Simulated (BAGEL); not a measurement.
# B2HBrF2 (SMILES FB(F)BBr) at HF/3-21G (density fitting with qzvpp-jkfit)

Aim: the vertical singlet–triplet gap of B2HBrF2 at HF/3-21G (density fitting with qzvpp-jkfit), from 2 runs. 

The calculation is run with BAGEL 1.2.2.

30 further runs of the same task are left out: 8 that didn't finish, 22 set aside as unsound or not needed.

### 1 The system as given

The species is B2HBrF2 (6 atoms), meant as a singlet with charge 0. As SMILES, `FB(F)BBr`. The shape is that of a GFN2-xTB optimisation.

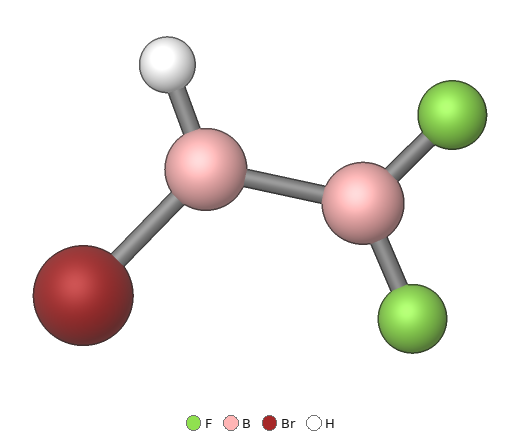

The structure, seen from a chosen angle (fluorine green, boron pink, bromine red, hydrogen white).

### 2 A single-point energy at HF/3-21G (density fitting with qzvpp-jkfit)

Contents of job.json:

```json
{ "bagel": [

{
  "title": "molecule",
  "basis": "3-21g",
  "df_basis": "qzvpp-jkfit",
  "angstrom": true,
  "geometry": [
    { "atom": "F", "xyz": [       0.829310,      -1.765240,       0.410080 ] },
    { "atom": "B", "xyz": [      -0.087690,      -0.818810,       0.287460 ] },
    { "atom": "F", "xyz": [      -1.277180,      -1.244150,       0.677500 ] },
    { "atom": "B", "xyz": [       0.254900,       0.733800,      -0.295970 ] },
    { "atom": "Br", "xyz": [      -1.054270,       2.036470,      -0.456170 ] },
    { "atom": "H", "xyz": [       1.334930,       1.057930,      -0.622900 ] }
  ]
},

{ "title": "hf" },

{ "title": "print", "file": "orbitals.molden", "orbitals": true }

]}
```

Command:

```console
$ BAGEL_NUM_THREADS=1 BAGEL job.json > job.out
```

The log of the run:

```text
* using 1 threads per process

  ===============================================================
  ===============================================================

  *** Geometry ***

  { "atom" : "F", "xyz" : [      1.567169,     -3.335820,      0.774939 ] },
  { "atom" : "B", "xyz" : [     -0.165710,     -1.547327,      0.543221 ] },
  { "atom" : "F", "xyz" : [     -2.413520,     -2.351103,      1.280289 ] },
  { "atom" : "B", "xyz" : [      0.481691,      1.386681,     -0.559302 ] },
  { "atom" : "Br", "xyz" : [     -1.992282,      3.848371,     -0.862036 ] },
  { "atom" : "H", "xyz" : [      2.522652,      1.999198,     -1.177110 ] },

  Number of auxiliary basis functions:      588

  Since a DF basis is specified, we compute 2- and 3-index integrals:
    o Being stored without compression. Storage requirement is 0.017 GB

  Number of basis functions:       60
  Number of electrons      :       64

    * METHOD: MOLECULE                             0.40

  *** RHF ***

  === Nuclear Repulsion ===
   260.7487865326

      * DIIS with orbital gradients will be used.

  === RHF iteration (3-21g) ===
      0      -2807.50594576          0.02333502           0.15
      1      -2807.62137152          0.01390636           0.11
      2      -2807.66511381          0.00118123           0.17
      3      -2807.66593612          0.00015124           0.11
      4      -2807.66595119          0.00005125           0.10
      5      -2807.66595287          0.00001415           0.10
      6      -2807.66595303          0.00000587           0.10
      7      -2807.66595305          0.00000200           0.12
      8      -2807.66595305          0.00000064           0.11
      9      -2807.66595305          0.00000025           0.09
     10      -2807.66595305          0.00000008           0.12
     11      -2807.66595305          0.00000002           0.10
     12      -2807.66595305          0.00000001           0.10
    * SCF iteration converged.

    * Permanent dipole moment:
           (   -0.299361,    -0.410899,     0.200132) a.u.

    * METHOD: HF                                   1.86

    * METHOD: PRINT                                0.01

  ===============================================================
```

It took 2.6 s on 1 thread of Intel Xeon Platinum 8259CL at 2.50GHz (Skylake/Cascade Lake), shared host; peak memory 0.12 GiB.

### 3 The triplet at the same level

Contents of input.json:

```json
{ "bagel": [

{
  "title": "molecule",
  "basis": "3-21g",
  "df_basis": "qzvpp-jkfit",
  "angstrom": "true",
  "geometry": [
    { "atom": "F", "xyz": [    0.829310,   -1.765240,    0.410080 ] },
    { "atom": "B", "xyz": [   -0.087690,   -0.818810,    0.287460 ] },
    { "atom": "F", "xyz": [   -1.277180,   -1.244150,    0.677500 ] },
    { "atom": "B", "xyz": [    0.254900,    0.733800,   -0.295970 ] },
    { "atom": "Br", "xyz": [   -1.054270,    2.036470,   -0.456170 ] },
    { "atom": "H", "xyz": [    1.334930,    1.057930,   -0.622900 ] }
  ]
},
{
  "title": "uhf",
  "nopen": 2
},
{
  "title": "print",
  "file": "orbitals.molden",
  "orbitals": "true"
}

]}
```

Command:

```console
$ BAGEL_NUM_THREADS=1 BAGEL input.json > input.out
```

The log of the run:

```text
* using 1 threads per process

  ===============================================================
  ===============================================================

  *** Geometry ***

  { "atom" : "F", "xyz" : [      1.567169,     -3.335820,      0.774939 ] },
  { "atom" : "B", "xyz" : [     -0.165710,     -1.547327,      0.543221 ] },
  { "atom" : "F", "xyz" : [     -2.413520,     -2.351103,      1.280289 ] },
  { "atom" : "B", "xyz" : [      0.481691,      1.386681,     -0.559302 ] },
  { "atom" : "Br", "xyz" : [     -1.992282,      3.848371,     -0.862036 ] },
  { "atom" : "H", "xyz" : [      2.522652,      1.999198,     -1.177110 ] },

  Number of auxiliary basis functions:      588

  Since a DF basis is specified, we compute 2- and 3-index integrals:
    o Being stored without compression. Storage requirement is 0.017 GB

  Number of basis functions:       60
  Number of electrons      :       64

    * METHOD: MOLECULE                             0.50

  *** Open-shell HF ***

  === Nuclear Repulsion ===
   260.7487865326

      * DIIS with orbital gradients will be used.

  === UHF iteration (3-21g) ===
      0      -2807.38274276          0.04314681           0.24
      1      -2807.48975483          0.02621849           0.23
      2      -2807.51847366          0.01514792           0.19
      3      -2807.53224954          0.00130661           0.22
      4      -2807.53364391          0.00095446           0.26
      5      -2807.53501355          0.00078969           0.31
      6      -2807.53650971          0.00047776           0.25
      7      -2807.53695584          0.00028316           0.26
      8      -2807.53711246          0.00015404           0.26
      9      -2807.53715056          0.00011039           0.26
     10      -2807.53717331          0.00006447           0.27
     11      -2807.53718153          0.00003077           0.26
     12      -2807.53718280          0.00000932           0.26
     13      -2807.53718289          0.00000314           0.26
     14      -2807.53718289          0.00000153           0.26
     15      -2807.53718290          0.00000074           0.26
     16      -2807.53718290          0.00000050           0.26
     17      -2807.53718290          0.00000035           0.23
     18      -2807.53718290          0.00000026           0.18
     19      -2807.53718290          0.00000013           0.18
     20      -2807.53718290          0.00000007           0.18
     21      -2807.53718290          0.00000005           0.18
     22      -2807.53718290          0.00000003           0.18
     23      -2807.53718290          0.00000001           0.18
     24      -2807.53718290          0.00000001           0.18
    * SCF iteration converged.

    * S^2 (UHF) is 2.0070

    * Permanent dipole moment:
           (    0.606253,    -1.638153,     0.417640) a.u.

    * METHOD: UHF                                  6.07

    * METHOD: PRINT                                0.01

  ===============================================================
```

It took 6.9 s on 1 thread of Intel Xeon Platinum 8259CL at 2.50GHz (Skylake/Cascade Lake), shared host; peak memory 0.12 GiB.

### 4 Summary of results

Level: HF/3-21G (density fitting with qzvpp-jkfit).

```
                                        quantity           value
                           singlet: total energy  -2807.66595 Eh
                          singlet: dipole moment          1.39 D
                            singlet: HOMO energy       -11.17 eV
                            singlet: LUMO energy         0.31 eV
                          singlet: HOMO–LUMO gap        11.48 eV
                           triplet: total energy  -2807.53718 Eh
                          triplet: dipole moment          4.56 D
                                   triplet: ⟨S²⟩           2.007
vertical energy of the triplet above the singlet        3.504 eV
```

In words: At this shape the triplet lies 3.50 eV (81 kcal/mol) above the singlet.
